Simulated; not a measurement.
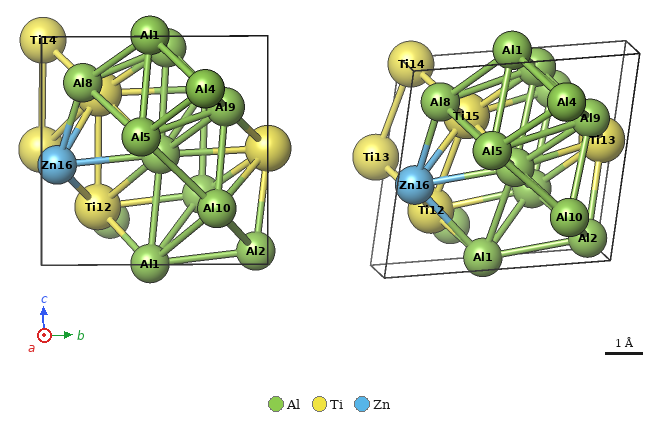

Two geometries of a crystal of Ti₄Al₁₁Zn (a generated structure, set up in P1) (coarse preliminary run), drawn at one scale. One is the start of a relaxation, the other its converged end. The picture is a ball-and-stick view of the cell of the calculation, reduced to other axes, seen along the a axis. Lengths and directions refer to the drawn axes.

Level of theory: DFT PBEsol, scalar-relativistic, plane waves, PAW. (plane-wave cutoff 420 eV; k-point mesh 4 × 4 × 4; occupations gaussian; smearing width 0.1 eV; no spin polarisation; cell and atoms relaxed; force threshold 0.04 eV/Å; at most 25 steps)

**Which geometry has the lower energy?**

The right one is the relaxed one. Case: elements placed on the fcc lattice at random, relaxed further on a centred mesh. The energy falls by 67.7 meV per atom in 11 accepted moves (14 points after the start). Largest force component: 0.18 eV/Å at the start, 0.01 eV/Å at the end. The pressure goes from 0.02 to −0.03 GPa. The line search rejected the trial step at point 6 of the run. At 2 points the geometry stayed and the basis and grid were re-selected for the new cell (energy shift of 2.3 meV per atom at most each time). The atom that moves furthest relative to the cell is an Al atom (0.58 Å roughly along [−3 −1 1]). Largest moves by element: Al 0.58 Å, Ti 0.52 Å, Zn 0.15 Å. The drawn cell changes as follows: a 6.726 → 7.453 Å (+10.8 %), b 6.920 → 7.267 Å (+5.0 %), c 6.984 → 6.539 Å (−6.4 %), α 77.4° → 64.9°, γ 62.5° → 55.2°; the volume changes by −1.6 %. Among the contacts that change: Al–Ti 3.968 → 2.752 Å, Al–Ti 3.924 → 2.741 Å, Al–Al 2.874 → 3.985 Å, Al–Ti 2.902 → 3.963 Å. New bonds form, among them: Al–Ti (3.76 → 2.78 Å), Al–Ti (3.83 → 2.78 Å), Al–Ti (3.92 → 2.74 Å), Al–Ti (3.97 → 2.75 Å). Bonds break, among them: Ti–Ti (3.07 → 4.12 Å). The space group stays P1 (No. 1). Cost: 2.3 min on 4 threads of Intel(R) Xeon(R) 6975P-C (Granite Rapids), on a shared host, peak memory 0.97 GiB.
